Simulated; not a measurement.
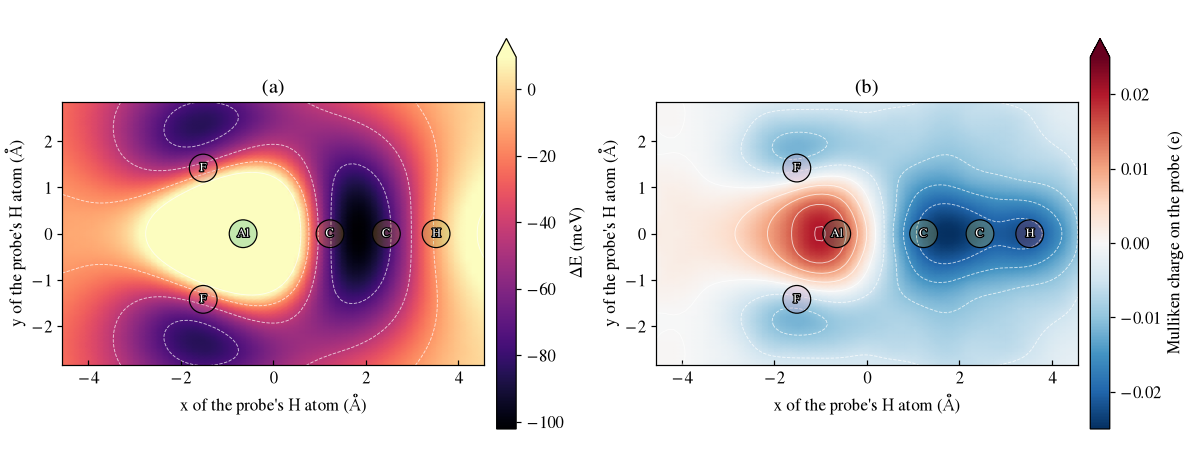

C₂HAlF₂ (SMILES C#[C][Al]([F])[F]) with the probe H2O. 
- The probe is moved over a plane parallel to the molecule's main plane, 2.50 Å above it.
- First axis: x of the probe's H atom. Second axis: y of the probe's H atom.
- Nothing is relaxed (molecule and probe rigid, the probe upright with H nearest the plane).
- Grid: 17 × 11 points; 102 points were computed and 85 follow by symmetry.
- Points are written as (first, second).
- Energies are in meV, from molecule and probe far apart, each relaxed in its own basis (no counterpoise correction).
- All numbers below come from an electronic-structure code, RKS PBE0-D4/def2-SVPD.

Panel (a) is the energy and panel (b) the computed Mulliken charge on the probe on the same grid.

The picture shows a smooth colour map with a few white contour lines, labelled circles for the molecule's atoms, projected on the plane, one colour for all values above the top of the scale. Between grid points the surface is interpolated.

### How does the Mulliken charge on the probe vary over the map, and what is it at the lowest grid point?

Leaving out the highest fifth of the energies, it runs from −0.03 e at (1.71 Å, 0.00 Å) to 0.00 e at (−3.42 Å, 0.00 Å). At the lowest grid point, (1.71 Å, 0.00 Å), it is −0.03 e.

Timing: the run behind this (9 atoms in its input) took 15 min of wall time on one thread of Arm Neoverse V2. The command was `dft run input.yaml --threads 1 --pin off --max-ram 2560MiB --backend cpu --events-out ev --progress --plain --runs-dir out`. The host was shared, so the time is rough. The program was a development build.
